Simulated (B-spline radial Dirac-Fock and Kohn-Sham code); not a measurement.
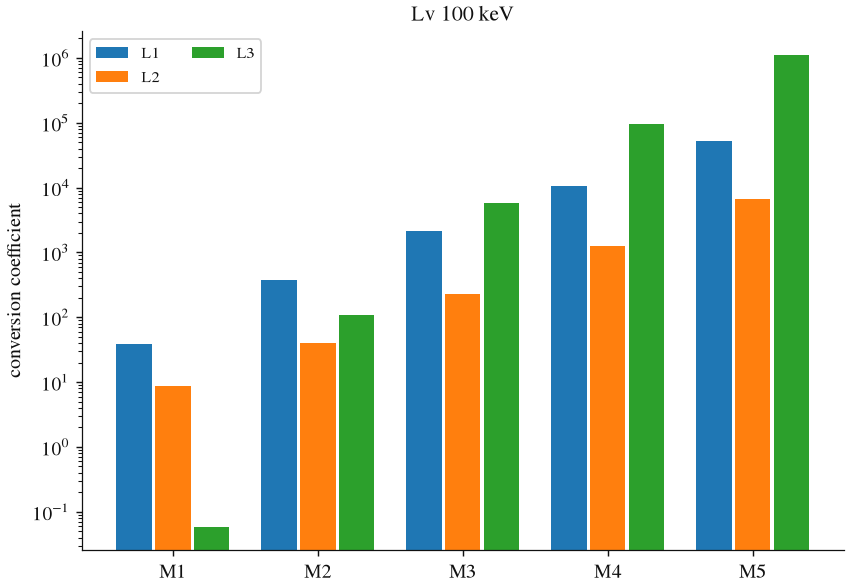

Internal conversion coefficients by shell for magnetic multipoles at a transition energy of 100 keV (K and L shells). It refers to livermorium (Z = 116). Computed with a B-spline radial code: a Dirac–Hartree–Slater potential of the neutral atom, no hole, surface-current nucleus.

Which of the shells shown converts most for M3?

L3, with α = 5700 out of 8080 for those shown.

What are the L1 : L2 : L3 ratios for M3?

0.379 : 0.0398 : 1.

How does the sum of the shells shown change with multipole order?

From 48.2 for M1 to 1.17 × 10⁶ for M5.
